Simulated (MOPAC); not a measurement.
# C2H2BF (SMILES FB1C=C1): PM7- (COSMO chloroform)

What is the vertical singlet–triplet gap of C2H2BF at PM7- (COSMO chloroform)? 

Program for the calculation: MOPAC 23.2.5.

8 further runs of the same task are left out: 2 that didn't finish, 6 set aside as unsound or not needed.

## 1. The system as given

The species is C2H2BF (6 atoms), meant as a singlet with charge 0. SMILES: `FB1C=C1`. The coordinates come from a GFN2-xTB relaxation.

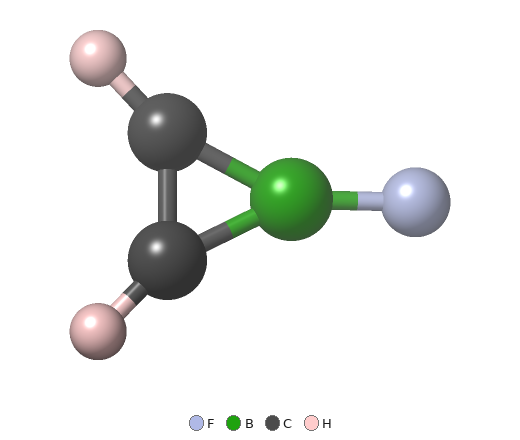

The structure, seen from a chosen angle (fluorine light blue, boron green, carbon dark grey, hydrogen pink).

## 2. A single-point energy at PM7- (COSMO chloroform)

c2h2bf.mop

```
PM7- SHIFT=5 SINGLET EPS=4.71 1SCF ITRY=70 BONDS THREADS=1 AUX(PRECISION=6)
C2H2BF, PM7-

F     0.000000  0    0.000000  0    0.000000  0   0   0   0
B     1.318021  1    0.000000  0    0.000000  0   1   0   0
C     1.483111  1  152.599810  1    0.000000  0   2   1   0
C     1.363440  1   62.634160  1  179.961000  1   3   2   1
H     1.071151  1  136.616970  1  179.973790  1   3   4   2
H     1.071223  1  136.653810  1   -0.131550  1   4   3   5
```

Command:

```bash
$ mopac c2h2bf.mop
```

c2h2bf.out:

```text
MOPAC v23.2.5
PM7- CALCULATION RESULTS

 *  PM7        - The PM7 Hamiltonian to be used
 *  SINGLET    - SPIN STATE DEFINED AS A SINGLET
 *  EPS=4.71   - USE COSMO IMPLICIT SOLVATION MODEL
 *  1SCF       - DO 1 SCF AND THEN STOP
 *  THREADS=1  - MULTI-THREADING NOT USED
 *  SHIFT      - A DAMPING FACTOR OF    5.00 DEFINED
 *  ITRY=      - DO A MAXIMUM OF    70 ITERATIONS FOR SCF
 *  AUX        - OUTPUT AUXILIARY INFORMATION
 *  BONDS      - FINAL BOND-ORDER MATRIX TO BE PRINTED
PM7- SHIFT=5 SINGLET EPS=4.71 1SCF ITRY=70 BONDS THREADS=1 AUX(PRECISION=6)
 C2H2BF, PM7-

  ATOM    CHEMICAL      BOND LENGTH      BOND ANGLE     TWIST ANGLE
 NUMBER    SYMBOL       (ANGSTROMS)      (DEGREES)       (DEGREES)
   (I)                     NA:I           NB:NA:I       NC:NB:NA:I       NA    NB    NC
     1       F          0.00000000       0.0000000       0.0000000        0     0     0
     2       B          1.31802100  *    0.0000000       0.0000000        1     0     0
     3       C          1.48311100  *  152.5998100  *    0.0000000        2     1     0
     4       C          1.36344000  *   62.6341600  *  179.9610000  *     3     2     1
     5       H          1.07115100  *  136.6169700  *  179.9737900  *     3     4     2
     6       H          1.07122300  *  136.6538100  *   -0.1315500  *     4     3     5

          CARTESIAN COORDINATES

    NO.       ATOM           X           Y           Z

     1         F          0.0000      0.0000      0.0000
     2         B          1.3180      0.0000      0.0000
     3         C          2.6347      0.6825      0.0000
     4         C          2.6356     -0.6809      0.0008
     5         H          3.3700      1.4615      0.0001
     6         H          3.3713     -1.4595      0.0002

           Empirical Formula: C2 H2 F B  =     6 atoms

      MOLECULAR POINT GROUP   :   C2v

 SINGLET STATE CALCULATION

      RHF CALCULATION, NO. OF DOUBLY OCCUPIED LEVELS = 10

 -------------------------------------------------------------------------------
 PM7- SHIFT=5 SINGLET EPS=4.71 1SCF ITRY=70 BONDS THREADS=1 AUX(PRECISION=6)
 C2H2BF, PM7-

     1SCF WAS SPECIFIED, SO BFGS WAS NOT USED
     SCF FIELD WAS ACHIEVED

                              PM7- CALCULATION

          FINAL HEAT OF FORMATION =        -38.19408 KCAL/MOL =    -159.80404 KJ/MOL
          VAN DER WAALS AREA      =         90.68 SQUARE ANGSTROMS

          DIELECTRIC ENERGY       =         -0.12666 EV
          COSMO AREA              =         90.68 SQUARE ANGSTROMS
          COSMO VOLUME            =         73.12 CUBIC ANGSTROMS

          IONIZATION POTENTIAL    =         10.785142 EV
          HOMO LUMO ENERGIES (EV) =        -10.785 -0.689
          NO. OF FILLED LEVELS    =         10
          MOLECULAR WEIGHT        =         55.8462         POINT GROUP:  C2v

          MOLECULAR DIMENSIONS (Angstroms)

            Atom       Atom       Distance
            H     6    F     1     3.67368
            H     5    F     1     2.68003
            C     3    C     4     0.00079

          SCF CALCULATIONS        =          2

          WALL-CLOCK TIME         =      0.012 SECONDS
          COMPUTATION TIME        =      0.013 SECONDS

  ATOM    CHEMICAL      BOND LENGTH      BOND ANGLE     TWIST ANGLE
 NUMBER    SYMBOL       (ANGSTROMS)      (DEGREES)       (DEGREES)
   (I)                     NA:I           NB:NA:I       NC:NB:NA:I       NA    NB    NC
     1       F          0.00000000       0.0000000       0.0000000        0     0     0
     2       B          1.31802100  *    0.0000000       0.0000000        1     0     0
     3       C          1.48311100  *  152.5998100  *    0.0000000        2     1     0
     4       C          1.36344000  *   62.6341600  *  179.9610000  *     3     2     1
     5       H          1.07115100  *  136.6169700  *  179.9737900  *     3     4     2
     6       H          1.07122300  *  136.6538100  *   -0.1315500  *     4     3     5

                             CARTESIAN COORDINATES

   1    F        0.000000000     0.000000000     0.000000000
   2    B        1.318021000     0.000000000     0.000000000
   3    C        2.634747500     0.682531729     0.000000000
   4    C        2.635564782    -0.680907776     0.000824204
   5    H        3.370024435     1.461461948     0.000096172
   6    H        3.371323404    -1.459481820     0.000173328

           Empirical Formula: C2 H2 F B  =     6 atoms

      MOLECULAR POINT GROUP   :   C2v

                  EIGENVALUES
 -40.12126 -28.32311 -19.58986 -17.28752 -16.14121 -16.02985 -15.75545 -12.64787
 -11.75705 -10.78514  -0.68864   0.12524   1.04372   2.64972   4.57153   4.61942
   5.59539   5.63819

              NET ATOMIC CHARGES AND DIPOLE CONTRIBUTIONS

  ATOM NO.   TYPE          CHARGE      No. of ELECS.   s-Pop       p-Pop
    1          F          -0.300980        7.3010     1.94262     5.35836
    2          B           0.241346        2.7587     0.58375     2.17490
    3          C          -0.161573        4.1616     1.13021     3.03136
    4          C          -0.161729        4.1617     1.13021     3.03152
    5          H           0.191439        0.8086     0.80856
    6          H           0.191496        0.8085     0.80850
 DIPOLE           X         Y         Z       TOTAL
 POINT-CHG.     3.636     0.001    -0.000     3.636
 HYBRID        -0.211    -0.000    -0.000     0.211
 SUM            3.424     0.001    -0.000     3.424

          ATOMIC ORBITAL ELECTRON POPULATIONS

     Atom    s        px        py        pz
    1  F   1.94262   1.49186   1.96878   1.89772
    2  B   0.58375   0.65182   1.09540   0.42769
    3  C   1.13021   1.12835   1.06575   0.83725
    4  C   1.13021   1.12831   1.06586   0.83734
    5  H   0.80856
    6  H   0.80850

          BONDING CONTRIBUTION OF EACH M.O.

  0.2879  2.0865  1.7818  1.9309  1.4615  0.3151  0.5557  1.8104  2.2579  1.6500
 -1.1390 -1.6746 -2.2999 -1.7149 -1.5518 -1.9339 -1.9164 -1.9073

            (VALENCIES)   BOND ORDERS

     1  F     (1.067)     2  B 0.996     3  C 0.035     4  C 0.035

     2  B     (3.361)     3  C 1.171     4  C 1.171     1  F 0.996     5  H 0.012     6  H 0.012

     3  C     (3.891)     4  C 1.734     2  B 1.171     5  H 0.950     1  F 0.035

     4  C     (3.891)     3  C 1.734     2  B 1.171     6  H 0.950     1  F 0.035

     5  H     (0.963)     3  C 0.950     2  B 0.012

     6  H     (0.963)     4  C 0.950     2  B 0.012

 *                    *
 * JOB ENDED NORMALLY *
 *                    *

 TOTAL JOB TIME:             0.02 SECONDS

 == MOPAC DONE ==
```

It took 0.04 s on 1 thread of Arm Neoverse N1, shared host.

## 3. The triplet

mol.mop

```
PM7- EPS=4.71 ITRY=70 SHIFT=5 BONDS UHF TRIPLET 1SCF AUX(PRECISION=9) THREADS=1
C2H2BF

F     0.000000  0    0.000000  0    0.000000  0   0   0   0
B     1.318021  1    0.000000  0    0.000000  0   1   0   0
C     1.483111  1  152.599810  1    0.000000  0   2   1   0
C     1.363440  1   62.634160  1  179.961000  1   3   2   1
H     1.071151  1  136.616970  1  179.973790  1   3   4   2
H     1.071223  1  136.653810  1   -0.131550  1   4   3   5
```

Command:

```bash
$ mopac mol.mop
```

mol.out:

```text
MOPAC v23.2.5
PM7- CALCULATION RESULTS

 *  PM7        - The PM7 Hamiltonian to be used
 *  TRIPLET    - SPIN STATE DEFINED AS A TRIPLET
 *  UHF        - UNRESTRICTED HARTREE-FOCK CALCULATION
 *  EPS=4.71   - USE COSMO IMPLICIT SOLVATION MODEL
 *  1SCF       - DO 1 SCF AND THEN STOP
 *  THREADS=1  - MULTI-THREADING NOT USED
 *  SHIFT      - A DAMPING FACTOR OF    5.00 DEFINED
 *  ITRY=      - DO A MAXIMUM OF    70 ITERATIONS FOR SCF
 *  AUX        - OUTPUT AUXILIARY INFORMATION
 *  BONDS      - FINAL BOND-ORDER MATRIX TO BE PRINTED
PM7- EPS=4.71 ITRY=70 SHIFT=5 BONDS UHF TRIPLET 1SCF AUX(PRECISION=9) THREADS=1
 C2H2BF

  ATOM    CHEMICAL      BOND LENGTH      BOND ANGLE     TWIST ANGLE
 NUMBER    SYMBOL       (ANGSTROMS)      (DEGREES)       (DEGREES)
   (I)                     NA:I           NB:NA:I       NC:NB:NA:I       NA    NB    NC
     1       F          0.00000000       0.0000000       0.0000000        0     0     0
     2       B          1.31802100  *    0.0000000       0.0000000        1     0     0
     3       C          1.48311100  *  152.5998100  *    0.0000000        2     1     0
     4       C          1.36344000  *   62.6341600  *  179.9610000  *     3     2     1
     5       H          1.07115100  *  136.6169700  *  179.9737900  *     3     4     2
     6       H          1.07122300  *  136.6538100  *   -0.1315500  *     4     3     5

          CARTESIAN COORDINATES

    NO.       ATOM           X           Y           Z

     1         F          0.0000      0.0000      0.0000
     2         B          1.3180      0.0000      0.0000
     3         C          2.6347      0.6825      0.0000
     4         C          2.6356     -0.6809      0.0008
     5         H          3.3700      1.4615      0.0001
     6         H          3.3713     -1.4595      0.0002

           Empirical Formula: C2 H2 F B  =     6 atoms

      MOLECULAR POINT GROUP   :   C2v

 TRIPLET STATE CALCULATION

          UHF CALCULATION, NO. OF ALPHA ELECTRONS =   11
                           NO. OF BETA  ELECTRONS =    9

 -------------------------------------------------------------------------------
 PM7- EPS=4.71 ITRY=70 SHIFT=5 BONDS UHF TRIPLET 1SCF AUX(PRECISION=9) THREADS=1
 C2H2BF

     1SCF WAS SPECIFIED, SO BFGS WAS NOT USED
     SCF FIELD WAS ACHIEVED

                              PM7- CALCULATION

          FINAL HEAT OF FORMATION =         41.11196 KCAL/MOL =     172.01245 KJ/MOL
          VAN DER WAALS AREA      =         90.68 SQUARE ANGSTROMS

          DIELECTRIC ENERGY       =         -0.06079 EV
          COSMO AREA              =         90.68 SQUARE ANGSTROMS
          COSMO VOLUME            =         73.12 CUBIC ANGSTROMS

          IONIZATION POTENTIAL    =          7.729887 EV
          ALPHA SOMO LUMO (EV)    =         -7.730 -0.826
          BETA  SOMO LUMO (EV)    =        -10.567 -3.734
          NO. OF ALPHA ELECTRONS  =         11
          NO. OF BETA  ELECTRONS  =          9
          MOLECULAR WEIGHT        =         55.8462         POINT GROUP:  C2v

          MOLECULAR DIMENSIONS (Angstroms)

            Atom       Atom       Distance
            H     6    F     1     3.67368
            H     5    F     1     2.68003
            C     3    C     4     0.00079

          SCF CALCULATIONS        =          2

          WALL-CLOCK TIME         =      0.012 SECONDS
          COMPUTATION TIME        =      0.014 SECONDS

  ATOM    CHEMICAL      BOND LENGTH      BOND ANGLE     TWIST ANGLE
 NUMBER    SYMBOL       (ANGSTROMS)      (DEGREES)       (DEGREES)
   (I)                     NA:I           NB:NA:I       NC:NB:NA:I       NA    NB    NC
     1       F          0.00000000       0.0000000       0.0000000        0     0     0
     2       B          1.31802100  *    0.0000000       0.0000000        1     0     0
     3       C          1.48311100  *  152.5998100  *    0.0000000        2     1     0
     4       C          1.36344000  *   62.6341600  *  179.9610000  *     3     2     1
     5       H          1.07115100  *  136.6169700  *  179.9737900  *     3     4     2
     6       H          1.07122300  *  136.6538100  *   -0.1315500  *     4     3     5

                             CARTESIAN COORDINATES

   1    F        0.000000000     0.000000000     0.000000000
   2    B        1.318021000     0.000000000     0.000000000
   3    C        2.634747500     0.682531729     0.000000000
   4    C        2.635564782    -0.680907776     0.000824204
   5    H        3.370024435     1.461461948     0.000096172
   6    H        3.371323404    -1.459481820     0.000173328

           Empirical Formula: C2 H2 F B  =     6 atoms

      MOLECULAR POINT GROUP   :   C2v

          ALPHA EIGENVALUES
 -41.00034 -27.48945 -19.08838 -17.46719 -16.33041 -16.32653 -16.23522 -12.38071
 -12.19215 -10.61685  -7.72989  -0.82567   1.29383   2.55689   3.71563   5.21867
   6.07618   6.09120

           BETA EIGENVALUES
 -40.84576 -27.08058 -18.51460 -17.18164 -16.44652 -15.90829 -15.90430 -11.72362
 -10.56680  -3.73399  -0.51419   1.61141   2.17426   2.58537   3.89811   6.00553
   6.32564   6.33741

              NET ATOMIC CHARGES AND DIPOLE CONTRIBUTIONS

  ATOM NO.   TYPE          CHARGE      No. of ELECS.   s-Pop       p-Pop
    1          F          -0.246186        7.2462     1.94362     5.30256
    2          B           0.536385        2.4636     0.66002     1.80360
    3          C          -0.365664        4.3657     1.08389     3.28177
    4          C          -0.365325        4.3653     1.08394     3.28138
    5          H           0.220363        0.7796     0.77964
    6          H           0.220427        0.7796     0.77957
 DIPOLE           X         Y         Z       TOTAL
 POINT-CHG.     1.280    -0.002    -0.001     1.280
 HYBRID        -0.841    -0.000     0.000     0.841
 SUM            0.439    -0.003    -0.001     0.439

          ATOMIC ORBITAL ELECTRON POPULATIONS

     Atom    s        px        py        pz
    1  F   1.94362   1.49168   1.89010   1.92078
    2  B   0.66002   0.64322   0.62552   0.53486
    3  C   1.08389   0.93401   1.07555   1.27222
    4  C   1.08394   0.93370   1.07557   1.27212
    5  H   0.77964
    6  H   0.77957

                    (SZ)    =    1.000000
                    (S**2)  =    2.042260

          ATOMIC ORBITAL SPIN POPULATIONS

    Atom   Total    s     px     py     pz
         Atomic
    1  F  0.0589  0.001 -0.005  0.079 -0.015
    2  B  0.2082 -0.012 -0.018  0.387 -0.149
    3  C  0.8404  0.029  0.228  0.001  0.582
    4  C  0.8403  0.029  0.228  0.001  0.582
    5  H  0.0261  0.026
    6  H  0.0261  0.026

          BONDING CONTRIBUTION OF EACH ALPHA M.O.

  0.1410  1.0606  0.8884  0.8308  0.2281  0.8524  0.1518  0.8842  0.3001  0.8602
  0.1460 -0.6719 -1.1248 -0.8236 -0.8431 -0.9538 -0.9602 -0.9663

          BONDING CONTRIBUTION OF EACH BETA  M.O.

  0.1437  1.0946  0.9614  0.7571  0.1774  0.3698  1.0416  1.0503  1.2390 -0.5329
 -0.7261 -0.6904 -0.6135 -0.8107 -0.7292 -0.9254 -0.8788 -0.9282

            (VALENCIES)   BOND ORDERS

     1  F     (1.171)     2  B 1.112     4  C 0.021     3  C 0.021

     2  B     (3.387)     1  F 1.112     4  C 1.000     3  C 1.000

     3  C     (3.851)     4  C 1.280     2  B 1.000     5  H 0.962     1  F 0.021

     4  C     (3.851)     3  C 1.280     2  B 1.000     6  H 0.962     1  F 0.021

     5  H     (0.951)     3  C 0.962

     6  H     (0.951)     4  C 0.962

 *                    *
 * JOB ENDED NORMALLY *
 *                    *

 TOTAL JOB TIME:             0.02 SECONDS

 == MOPAC DONE ==
```

It took 0.04 s on 1 thread of Arm Neoverse N1, shared host.

## 4. Results

At PM7- (COSMO chloroform):

| quantity | value |
| --- | --- |
| singlet: dipole moment | 3.42 D |
| singlet: HOMO energy | -10.79 eV |
| singlet: LUMO energy | -0.69 eV |
| singlet: HOMO–LUMO gap | 10.10 eV |
| singlet: heat of formation | -38.2 kcal/mol |
| triplet: dipole moment | 0.44 D |
| triplet: HOMO energy (over α and β) | -7.73 eV |
| triplet: LUMO energy (over α and β) | -3.73 eV |
| triplet: heat of formation | 41.1 kcal/mol |
| triplet: ⟨S²⟩ | 2.042 |
| vertical energy of the triplet above the singlet | 3.439 eV |

At this shape the triplet lies 3.44 eV (79 kcal/mol) above the singlet.
